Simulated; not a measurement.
# Carriers in Ge (2H polytype, cell built by hand)

Wanted: the gap, valleys, effective masses and constant-relaxation-time transport of Ge (2H polytype, cell built by hand).

Calculated with an electronic-structure code; DFT r2SCAN, scalar-relativistic, plane waves, PAW; PAW set soft_1.

This is not the structure that Ge takes at ambient pressure and room temperature (diamond type); it is a model or a phase of other conditions.

### Step 1. The structure

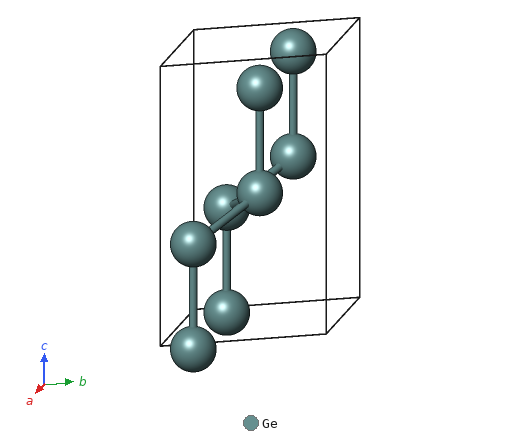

The cell as given, slightly off an axis (germanium teal). 2×1×1 cells are drawn.

### Step 2. A first look on a coarse mesh

A coarse mesh with broad smearing shows cheaply whether there is a gap and how far the cell is from rest. The later settings follow from it.

The input, input.yaml:

```yaml
crystal:
  lattice:
    - [4.0, 0.0, 0.0]
    - [-2.0, 3.464102, 0.0]
    - [0.0, 0.0, 6.531973]
  atoms:
    - { symbol: Ge, position: [0.333333, 0.666667, 0.5625] }
    - { symbol: Ge, position: [0.666667, 0.333333, 0.0625] }
    - { symbol: Ge, position: [0.333333, 0.666667, 0.9375] }
    - { symbol: Ge, position: [0.666667, 0.333333, 0.4375] }
kpoints:
  mp_grid: { grid: [6, 6, 4] }
hamiltonian:
  xc: r2scan
  pseudopotentials: { kind: paw, paw: { folder: soft_1 } }
scf:
  occupations: { method: gaussian, width: 0.1 }
output:
  forces: true
  stress: true
  eigenvalues: true
```

On the command line:

```console
$ dft run input.yaml --threads 4 --pin off --max-ram 9216MiB --backend cpu --events-out ev --progress --plain --runs-dir out
```

Numbers of over 12 decimals in the logs are rounded to 6 here.

The log of the run:

```text
Warning: the atoms were moved onto the symmetric positions of the space group found under crystal.symmetry.tolerance 1.0e-5 (fractional; no operation is sought that the atoms, as they stand in a round, miss by more than twice it, and no atom is moved by as much as it), and the run uses the moved positions. Before a round's move an operation carried an atom to 4.00e-6 Å from where it should land, the largest such dist [...]
Engine: dft, x86_64-unknown-linux-gnu
Pseudopotentials: kind: paw
Pseudopotential: Ge, paw, valence charge 14, recommended cutoff 500 eV (meta_gga), soft_1/Ge.paw
Functional definition: r2SCAN
  parameter k0 = 0.174
  parameter k1 = 0.065
  parameter a1 = 4.9479
  exchange = r2scan_x(k0 = k0, k1 = k1, a1 = a1)
  correlation = r2scan_c
Crystal: 4 atoms, lattice volume = 90.510 Å³
Basis set: ecut = 500 eV, 2297 PW (Γ), exchange–correlation on 120×120×192 points (64 copies of the dense FFT grid, shifted against one another)
Bands: 34, of which v1, the nominal top of the filled ones, is band 28 counted from 1 (27 counted from 0)
Symmetry: 24 space group operations
Space group: P63/mmc (ITA 194), of the structure as read, at distance tolerance 4.5e-5 Å
k-points: 21 of 144
Non-local potential: Ge, projectors of the file, l = 0: 2, l = 1: 2, l = 2: 3, l = 3: 1
PAW form: soft (Blöchl's): semilocal exchange-correlation on the pseudo side does not see the compensation charge
PAW frozen core: Ge, regenerated for the run's functional (the file was generated under x = pbe(κ = 0.804, μ = 0.219515), c = pbe(β = 0.066725))
PAW one-centre angular grid: Ge, 590 points (default); XC on 160 Gauss nodes
Initial density: superposition of atomic densities (chi_scale 0.1, normalization cell)
Initial wavefunctions: pseudopotential atomic-orbital guess
Functional: x = r2scan, c = r2scan; τ floored in thin density (d = 2e-4 eV/Å³)
iter 1 solved again at ethr=1.75e-3 eV; its pass at ethr=3.10e-3 eV (dr2=9.83e-1 eV) is discarded
SCF iter   1: F=—  HF=-17211.407393 eV  |F-HF|=—  |Δ(HF+E_count)|=         —  Δρ=3.80e-2  dr2=9.84e-1  dr2_τ=9.48e-3  ethr=1.75e-3  ⟨swp⟩=1.0  Hψ=3594  notcnv=0
preconditioner: auto → Kerker (q_TF=auto, 2.518 Å⁻¹)  [metal: Δε(μ)=0.102 eV  Ē_g=23.450 eV  σ=0.100 eV  W_gap=0.44  n_scr=22 (ndim 8)  ℏωp=29.2 eV  f_vac=0.006  D(μ)=0.24/eV (n_scr^D=0)]
SCF iter   2: F=—  HF=-17211.491060 eV  |F-HF|=—  |Δ(HF+E_count)|=   8.37e-2  Δρ=2.52e-2  dr2=5.06e-1  dr2_τ=2.10e-3  ethr=1.75e-3  ⟨swp⟩=1.7  Hψ=741  notcnv=0
preconditioner: auto → Resta (q_TF=auto, 2.518 Å⁻¹)  ε∞=2.5  [insulator: Δε(μ)=0.172 eV  Ē_g=23.474 eV  σ=0.100 eV  W_gap=0.58  n_scr=22 (ndim 8)  ℏωp=29.2 eV  f_vac=0.010 (ignored in choosing the arm: the first look at the density read no void)  D(μ)=0.22/eV (n_scr^D=0)  ε∞_Penn≈2.5]
SCF iter   3: F=—  HF=-17211.552071 eV  |F-HF|=—  |Δ(HF+E_count)|=   6.10e-2  Δρ=3.79e-3  dr2=2.95e-2  dr2_τ=1.36e-4  ethr=9.03e-4  ⟨swp⟩=2.1  Hψ=842  notcnv=0
SCF iter   4: F=—  HF=-17211.548506 eV  |F-HF|=—  |Δ(HF+E_count)|=   3.56e-3  Δρ=2.49e-3  dr2=4.67e-3  dr2_τ=3.55e-5  ethr=5.27e-5  ⟨swp⟩=2.0  Hψ=1408  notcnv=0
SCF iter   5: F=—  HF=-17211.550224 eV  |F-HF|=—  |Δ(HF+E_count)|=   1.72e-3  Δρ=3.38e-4  dr2=1.24e-4  dr2_τ=2.79e-6  ethr=8.34e-6  ⟨swp⟩=2.0  Hψ=1303  notcnv=0
SCF iter   6: F=—  HF=-17211.550302 eV  |F-HF|=—  |Δ(HF+E_count)|=   7.81e-5  Δρ=8.59e-5  dr2=7.27e-6  dr2_τ=8.42e-8  ethr=2.21e-7  ⟨swp⟩=2.0  Hψ=891  notcnv=0
SCF iter   7: F=—  HF=-17211.550308 eV  |F-HF|=—  |Δ(HF+E_count)|=   5.78e-6  Δρ=1.17e-5  dr2=1.06e-7  dr2_τ=1.08e-9  ethr=1.30e-8  ⟨swp⟩=3.0  Hψ=1311  notcnv=0
SCF iter   8: F=-17211.550308 eV  HF=-17211.550308 eV  |F-HF|=4.11e-10  |Δ(HF+E_count)|=   7.31e-8  Δρ=1.23e-6  dr2=8.91e-10  dr2_τ=1.43e-11  ethr=1.79e-10  ⟨swp⟩=5.4  Hψ=2572  notcnv=0
SCF 1 converged in 8 iterations: F = -17211.550308 eV  dr2 = 8.91e-10
  greatest PAW one-centre occupation: 0.998 electrons in one spin orbital (limit 2), on the Ge atom at site 3 (counted from 0), in its partial waves of l = 2
SCF converged after 8 iterations
Free energy (F): -17211.550308 eV
Harris-Foulkes:  -17211.550308 eV  (|F-HF|=4.11e-10)
Internal energy: -17211.549204 eV  (E = F + TS)
E sigma→0 (E₀):  -17211.549756 eV
Entropy (-TS):   -0.001105 eV (-0.276 meV/atom)
Fermi energy:    8.552297 eV
--- Per-component energies (eV) ---
  E_band       = -637.320882
  E_kinetic    = 370.297365
  E_local      = -9019.707257  (includes V_loc(G=0)·N_el)
  E_nonlocal   = 873.974547
  E_hartree    = 4305.101433
  E_xc         = -263.604888
  E_vxc        = -273.465508  (∫ρ·V_xc dr)
  E_paw        = -8105.970809  (= ΣΔE_a)
  E_vpaw       = -1212.922093  (= ΣTr[D̂ρ^β])
  E_aug_tail   = -0.000017  (compensation charges beyond the density's cutoff)
  E_vtau       = 14.297512  (kinetic-family band-sum trace: ∫τ·v_τ [+ j·A + Jᵃ·Aᵃ] dr)
  E_ewald      = -5367.296534
  E_core_change = -4.343043  (= ΣΔE_core)
  E_smearing   = -0.001105  (= −TS)
  E_closure    = -0.000000  (closes the sum)
  Σ components = -17211.550308   (vs F -17211.550308, Δ=0.00e0)
--- Forces (eV/Å), atoms counted from 1 ---
  atom   1  Ge    -0.00000000     0.00000000    -0.03626723
  atom   2  Ge    -0.00000000    -0.00000000    -0.03626723
  atom   3  Ge     0.00000000     0.00000000     0.03626723
  atom   4  Ge     0.00000000    -0.00000000     0.03626723
  max |Σ_I F_I| component: 4.63e-18 eV/Å
--- Stress (GPa, compression-positive) ---
        0.077756       0.000000       0.000000
        0.000000       0.077756       0.000000
        0.000000       0.000000       1.562788
  P = ⅓ Tr σ = 0.5728 GPa (5.728 kbar)
--- Band table (eV; the first three rows and the last of 21) ---
  k-point 0: bands = [... 24 lower, 6.7758, 8.2793, 8.5212, 8.5231, 8.5231, 8.9359, 10.7860, 10.7860, ... 2 higher]
  k-point 1: bands = [... 24 lower, 6.9544, 6.9544, 8.1278, 8.1278, 8.7338, 10.0385, 11.1855, 11.1855, ... 2 higher]
  k-point 2: bands = [... 24 lower, 7.4544, 7.4544, 7.4544, 7.4544, 9.3409, 9.3409, 11.9801, 11.9801, ... 2 higher]
  k-point 20: bands = [... 24 lower, 3.9346, 3.9346, 6.3001, 6.3001, 10.0261, 10.0261, 12.9228, 12.9228, ... 2 higher]
```

Wall time 4.3 s (4 threads of Intel Xeon at 2.50GHz (Skylake/Cascade Lake), shared host); peak memory 0.61 GiB; 15 s of CPU time.

The column dr2 measures how far the density is from self-consistency, as an energy; F and HF (Harris–Foulkes) agree once it is small.

Numbers from this step:

- free energy: -17211.5503 eV
- energy at zero smearing: -17211.5498 eV
- smearing term TS: 0.001105 eV
- pressure: 0.5728 GPa
- energy per atom: -4302.8874 eV
- volume per atom: 22.63 Å³/atom
- gap on the ground-state mesh: 0 eV

The cell starts near rest (0.6 GPa), and the mesh shows no gap.

### Step 3. Relaxing the structure, k-mesh 12×12×8, smearing width 0.1 eV

Band edges move by tens of meV for each per cent of volume, so cell and ions are relaxed before anything is read from the bands.

input.yaml: that of step 2 with these lines changed.

```diff
@@ -11,3 +11,3 @@
 kpoints:
-  mp_grid: { grid: [6, 6, 4] }
+  mp_grid: { grid: [12, 12, 8] }
 hamiltonian:
@@ -21 +21,6 @@
   eigenvalues: true
+relax:
+  adjacent_minimum: "off"
+  f_tol: 0.005
+  max_steps: 80
+  cell: { stress_tol: 0.05 }
```

The log of the run:

```text
[...]
Crystal: 4 atoms, lattice volume = 90.510 Å³
Basis set: ecut = 500 eV, 2297 PW (Γ), exchange–correlation on 120×120×192 points (64 copies of the dense FFT grid, shifted against one another)
Bands: 34, of which v1, the nominal top of the filled ones, is band 28 counted from 1 (27 counted from 0)
Symmetry: 24 space group operations
[...]
k-points: 95 of 1152
[...]
SCF iter   9: F=-17211.585783 eV  HF=-17211.585783 eV  |F-HF|=8.65e-9  |Δ(HF+E_count)|=   8.86e-8  Δρ=4.57e-6  dr2=2.37e-8  dr2_τ=2.06e-10  ethr=1.79e-10  ⟨swp⟩=5.4  Hψ=13113  notcnv=0
SCF 1 converged in 9 iterations: F = -17211.585783 eV  dr2 = 2.37e-8
[...]
relax step   1: F+E_penalty+E_count = -17211.58578277 eV  Δ(F+E_penalty+E_count) = +0.000e0 eV  max|allowed force component| = 3.539e-2 eV/Å  Δτ_max = 0.0000 Å  P = +0.587 GPa  Ω = 90.510 Å³  (9 SCF iters, dr2 threshold 1.00e-7 eV, accepted)
Crystal: 4 atoms, lattice volume = 91.150 Å³
Basis set: ecut = 500 eV, 2311 PW (Γ), exchange–correlation on 120×120×192 points (64 copies of the dense FFT grid, shifted against one another)
[...]
SCF iter   6: F=-17211.587891 eV  HF=-17211.587891 eV  |F-HF|=2.65e-9  |Δ(HF+E_count)|=   4.73e-8  Δρ=5.14e-6  dr2=2.30e-8  dr2_τ=2.02e-10  ethr=7.14e-10  ⟨swp⟩=3.4  Hψ=12433  notcnv=0
SCF 2 converged in 6 iterations: F = -17211.587891 eV  dr2 = 2.30e-8
[...]
relax step   2: F+E_penalty+E_count = -17211.58789075 eV  Δ(F+E_penalty+E_count) = -2.108e-3 eV  max|allowed force component| = 1.162e-1 eV/Å  Δτ_max = 0.0110 Å  P = +0.021 GPa  Ω = 91.150 Å³  energy of the carried Pulay correction = -9.509e-5 eV  (6 SCF iters, dr2 threshold 4.00e-7 eV, accepted)
Crystal: 4 atoms, lattice volume = 91.145 Å³
[...]
SCF iter   5: F=-17211.591037 eV  HF=-17211.591037 eV  |F-HF|=1.21e-7  |Δ(HF+E_count)|=   1.83e-7  Δρ=8.41e-6  dr2=5.68e-8  dr2_τ=8.15e-10  ethr=7.14e-10  ⟨swp⟩=3.3  Hψ=13260  notcnv=0
SCF 3 converged in 5 iterations: F = -17211.591037 eV  dr2 = 5.68e-8
relax step   3: F+E_penalty+E_count = -17211.59103734 eV  Δ(F+E_penalty+E_count) = -3.147e-3 eV  max|allowed force component| = 2.232e-2 eV/Å  Δτ_max = 0.0071 Å  P = +0.048 GPa  Ω = 91.145 Å³  energy of the carried Pulay correction = -9.433e-5 eV  (5 SCF iters, dr2 threshold 4.00e-7 eV, accepted)
[...]
relax step   4: F+E_penalty+E_count = -17211.59107991 eV  Δ(F+E_penalty+E_count) = -4.257e-5 eV  max|allowed force component| = 4.649e-3 eV/Å  Δτ_max = 0.0008 Å  P = +0.009 GPa  Ω = 91.197 Å³  energy of the carried Pulay correction = -1.021e-4 eV  (3 SCF iters, dr2 threshold 3.40e-8 eV, accepted)
Basis set: ecut = 500 eV, 2311 PW (Γ), exchange–correlation on 120×120×200 points (64 copies of the dense FFT grid, shifted against one another)
[...]
SCF iter   5: F=-17211.591186 eV  HF=-17211.591186 eV  |F-HF|=7.28e-12  |Δ(HF+E_count)|=   2.27e-9  Δρ=1.31e-7  dr2=1.93e-11  dr2_τ=2.85e-13  ethr=1.00e-12  ⟨swp⟩=4.6  Hψ=12004  notcnv=0
SCF 5 converged in 5 iterations: F = -17211.591186 eV  dr2 = 1.93e-11
relax step   5: F+E_penalty+E_count = -17211.59118583 eV  Δ(F+E_penalty+E_count) = -1.059e-4 eV  max|allowed force component| = 4.684e-3 eV/Å  Δτ_max = 0.0000 Å  P = +0.010 GPa  Ω = 91.197 Å³  stress off target by 3.80e-2 GPa  SCF on the basis re-selected at this cell (its energy is not comparable with the rows above)  (5 SCF iters)
basis re-selected at this cell: Δ(F+E_penalty+E_count) = -1.059e-4 eV, ΔP = +0.001 GPa vs the last step (what re-selecting the basis moved, of the pressure what is left beyond the Pulay correction that the steps carried, after the strain that the cell walked since its last selection, with what the two solves' SCF thresholds leave and, on support functions, any second-order correction that the steps lacked; it is no measure of the basis error at this ecutwfc). The dense FFT grid was sized anew with the basis: this SCF ran on 30×30×50 points, the steps before it on 30×30×48, so part of this shift can come from that change (see relax.cell in the input reference). [rest of the remark cut]
SCF converged after 5 iterations
Free energy (F): -17211.591186 eV
[...]
Internal energy: -17211.591017 eV  (E = F + TS)
E sigma→0 (E₀):  -17211.591102 eV
Entropy (-TS):   -0.000168 eV (-0.042 meV/atom)
Fermi energy:    8.489605 eV
[...]
--- Forces (eV/Å), atoms counted from 1 ---
  atom   1  Ge    -0.00000000    -0.00000000    -0.00468443
  atom   2  Ge    -0.00000000     0.00000000    -0.00468443
  atom   3  Ge     0.00000000    -0.00000000     0.00468443
  atom   4  Ge    -0.00000000     0.00000000     0.00468443
  max |Σ_I F_I| component: 2.54e-17 eV/Å
--- Stress (GPa, compression-positive) ---
       -0.003557      -0.000000       0.000000
       -0.000000      -0.003557       0.000000
        0.000000       0.000000       0.037988
  P = ⅓ Tr σ = 0.0103 GPa (0.103 kbar)
--- Band table (eV; the first three rows and the last of 95) ---
  k-point 0: bands = [... 24 lower, 6.7528, 8.1326, 8.4331, 8.4331, 8.5314, 8.7193, 10.7420, 10.7420, ... 2 higher]
  k-point 1: bands = [... 24 lower, 6.7966, 7.1014, 8.3242, 8.3242, 8.5826, 9.5803, 10.8518, 10.8518, ... 2 higher]
  k-point 2: bands = [... 24 lower, 6.9258, 6.9258, 8.0568, 8.0568, 8.7348, 9.9491, 11.1300, 11.1300, ... 2 higher]
  k-point 94: bands = [... 24 lower, 3.8667, 3.8667, 6.1680, 6.1680, 9.8437, 9.8437, 12.7389, 12.7389, ... 2 higher]
--- Relaxed structure (4 steps of the walk, 4 accepted, 1 SCFs on fresh bases) ---
  F+E_penalty+E_count = -17211.59118583 eV   max|allowed force component| = 4.684e-3 eV/Å   (the final SCF, on the basis selected at the relaxed cell)
  cell:  # Å, volume = 91.1974 Å³
    - [3.994636, 0, 0.0]
    - [-1.997318, 3.459456, 0.0]
    - [0.0, 0.0, 6.599290]
  atoms:
    - { symbol: Ge, position: [0.333333, 0.666667, 0.562983] }
    - { symbol: Ge, position: [0.666667, 0.333333, 0.062983] }
    - { symbol: Ge, position: [0.333333, 0.666667, 0.937017] }
    - { symbol: Ge, position: [0.666667, 0.333333, 0.437017] }
```

Wall time 74 s (4 threads); peak memory 0.81 GiB.

Relaxation path:

| step | energy less that of the first step (eV) | largest force component (eV/Å) | pressure (GPa) | volume (Å³) |
| --- | --- | --- | --- | --- |
| 1 | 0.0000 | 0.0354 | 0.59 | 90.51 |
| 2 | -0.0021 | 0.1162 | 0.02 | 91.15 |
| 3 | -0.0053 | 0.0223 | 0.05 | 91.14 |
| 4 | -0.0053 | 0.0046 | 0.01 | 91.20 |
| 5* | -0.0054 | 0.0047 | 0.01 | 91.20 |

Relaxation steps marked * repeat the geometry before them on a plane-wave basis chosen anew for their cell, so energy and pressure can jump there.

Forces are held to the 24 operations that the run works with; a distortion that breaks them can't arise in this run.

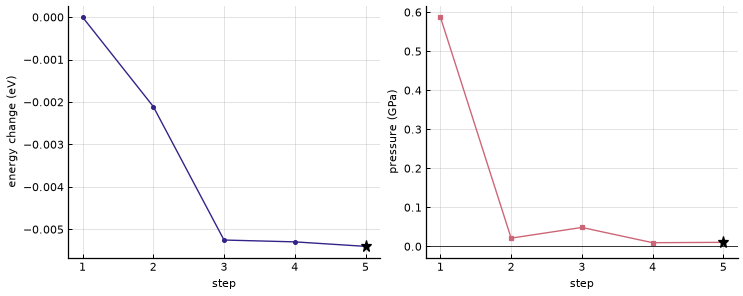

Energy and pressure along the relaxation. Stars mark steps on a basis chosen anew.

```csv
"conventional cell, symmetrised",before,after,change
a (Å),4.000,3.995,-0.1 %
b (Å),4.000,3.995,-0.1 %
c (Å),6.532,6.599,+1.0 %
volume (Å³/atom),22.63,22.80,+0.8 %
```

Final coordinates:

```cif
data_structure
_symmetry_space_group_name_H-M 'P 1'
_symmetry_Int_Tables_number 1
_cell_length_a 3.9946
_cell_length_b 3.9946
_cell_length_c 6.5993
_cell_angle_alpha 90.000
_cell_angle_beta 90.000
_cell_angle_gamma 120.000
_cell_volume 91.20
loop_
_atom_site_label
_atom_site_type_symbol
_atom_site_fract_x
_atom_site_fract_y
_atom_site_fract_z
_atom_site_occupancy
Ge1 Ge 0.33333 0.66667 0.56298 1
Ge2 Ge 0.66667 0.33333 0.06298 1
Ge3 Ge 0.33333 0.66667 0.93702 1
Ge4 Ge 0.66667 0.33333 0.43702 1
```

Numbers from this step:

| Item | Value |
| --- | --- |
| free energy | -17211.5912 eV |
| energy at zero smearing | -17211.5911 eV |
| pressure | 0.01029 GPa |
| energy per atom | -4302.8978 eV |
| volume per atom | 22.80 Å³/atom |
| VBM k | 0, 0, 0 |
| CBM k | 0, 0, 0 |
| gap on the ground-state mesh | 0.09828 eV |
| direct gap on the ground-state mesh | 0.09828 eV |

The relaxation ends with a largest force component of 0.0047 eV/Å and a pressure of 0.01 GPa.

### Step 4. Relaxing the structure, k-mesh 9×9×6, smearing width 0.01 eV

This relaxation starts from the cell in which the run before ended, with a plane-wave basis chosen for that cell.

input.yaml, the sections that differ from step 3:

```yaml
crystal:
  lattice:
    - [3.994635685, 0.0, 0.0]
    - [-1.9973178425, 3.4594559821, 0.0]
    - [0.0, 0.0, 6.599290498]
  atoms:
    - { symbol: Ge, position: [0.3333333333, 0.6666666667, 0.5629833952] }
    - { symbol: Ge, position: [0.6666666667, 0.3333333333, 0.0629833952] }
    - { symbol: Ge, position: [0.3333333333, 0.6666666667, 0.9370166048] }
    - { symbol: Ge, position: [0.6666666667, 0.3333333333, 0.4370166048] }
kpoints:
  mp_grid: { grid: [9, 9, 6] }
scf:
  occupations: { method: gaussian, width: 0.01 }
# hamiltonian, output, relax: as in step 3
```

The log of the run:

```text
[...]
Crystal: 4 atoms, lattice volume = 91.197 Å³
Basis set: ecut = 500 eV, 2311 PW (Γ), exchange–correlation on 120×120×200 points (64 copies of the dense FFT grid, shifted against one another)
Bands: 34, of which v1, the nominal top of the filled ones, is band 28 counted from 1 (27 counted from 0)
Symmetry: 24 space group operations
[...]
k-points: 48 of 486
[...]
--- Relaxed structure (1 steps of the walk, 1 accepted, 1 SCFs on fresh bases) ---
[...]
cell:  # Å, volume = 91.1974 Å³
    - [3.994636, 0.0, 0.0]
    - [-1.997318, 3.459456, 0.0]
    - [0.0, 0.0, 6.599290498]
  atoms:
    - { symbol: Ge, position: [0.333333, 0.666667, 0.562983] }
    - { symbol: Ge, position: [0.666667, 0.333333, 0.0629833952] }
    - { symbol: Ge, position: [0.333333, 0.666667, 0.937017] }
    - { symbol: Ge, position: [0.666667, 0.333333, 0.4370166048] }
[key lines of the parts left out:]
SCF converged after 5 iterations
Free energy (F): -17211.587591 eV
Fermi energy:    8.483015 eV
P = ⅓ Tr σ = -0.0097 GPa (-0.097 kbar)
```

Run time: 19 s. Hardware: 4 threads; peak memory 0.7 GiB.

Little changed from the start: no atom moved by 0.005 Å and no cell edge by 0.1 %.

This step gave:

- free energy: -17211.5876 eV
- pressure: -0.009699 GPa
- energy per atom: -4302.8969 eV
- gap on the ground-state mesh: 0.09823 eV
- direct gap on the ground-state mesh: 0.09823 eV

Between step 3 and this run (k-mesh 9×9×6 and smearing width 0.01 eV) the value for the gap on the ground-state mesh moves from 0.0983 eV to 0.0982 eV.

### Step 5. Tight relaxation

The runs that follow take small differences, which need a base closer to rest than an ordinary relaxation gives.

input.yaml: that of step 4 with these lines changed.

```diff
@@ -23,4 +23,4 @@
   adjacent_minimum: "off"
-  f_tol: 0.005
-  max_steps: 80
-  cell: { stress_tol: 0.05 }
+  f_tol: 0.001
+  max_steps: 60
+  cell: { stress_tol: 0.01 }
```

The log of the run:

```text
[...]
Crystal: 4 atoms, lattice volume = 91.197 Å³
Basis set: ecut = 500 eV, 2311 PW (Γ), exchange–correlation on 120×120×200 points (64 copies of the dense FFT grid, shifted against one another)
Bands: 34, of which v1, the nominal top of the filled ones, is band 28 counted from 1 (27 counted from 0)
Symmetry: 24 space group operations
[...]
k-points: 48 of 486
[...]
--- Relaxed structure (2 steps of the walk, 2 accepted, 1 SCFs on fresh bases) ---
[...]
cell:  # Å, volume = 91.1870 Å³
    - [3.994388, 0.0, 0.0]
    - [-1.997194, 3.459241, 0.0]
    - [0.0, 0.0, 6.599360]
  atoms:
    - { symbol: Ge, position: [0.333333, 0.666667, 0.562959] }
    - { symbol: Ge, position: [0.666667, 0.333333, 0.062959] }
    - { symbol: Ge, position: [0.333333, 0.666667, 0.937041] }
    - { symbol: Ge, position: [0.666667, 0.333333, 0.437041] }
[key lines of the parts left out:]
SCF converged after 5 iterations
Free energy (F): -17211.587593 eV
Fermi energy:    8.484132 eV
P = ⅓ Tr σ = -0.0011 GPa (-0.011 kbar)
```

It took 31 s on 4 threads; peak memory 0.7 GiB.

Little changed from the start: no atom moved by 0.005 Å and no cell edge by 0.1 %.

This step gave:

- pressure: -0.001102 GPa
- gap on the ground-state mesh: 0.09926 eV
- direct gap on the ground-state mesh: 0.09926 eV

(Continued in part 2 of 3.)

[Launcher and loader lines and one remark on files are left out of these logs.]

[Logs are printed without paths, hosts, clocks, repeated set-up lines and the standing remarks that a program may print on its own settings, such as how far it seeks lower states.]

[Hosts, paths, dates, database ids (printed as entryN), source tags and the programs' standing remarks are cut or masked in the printed files.]
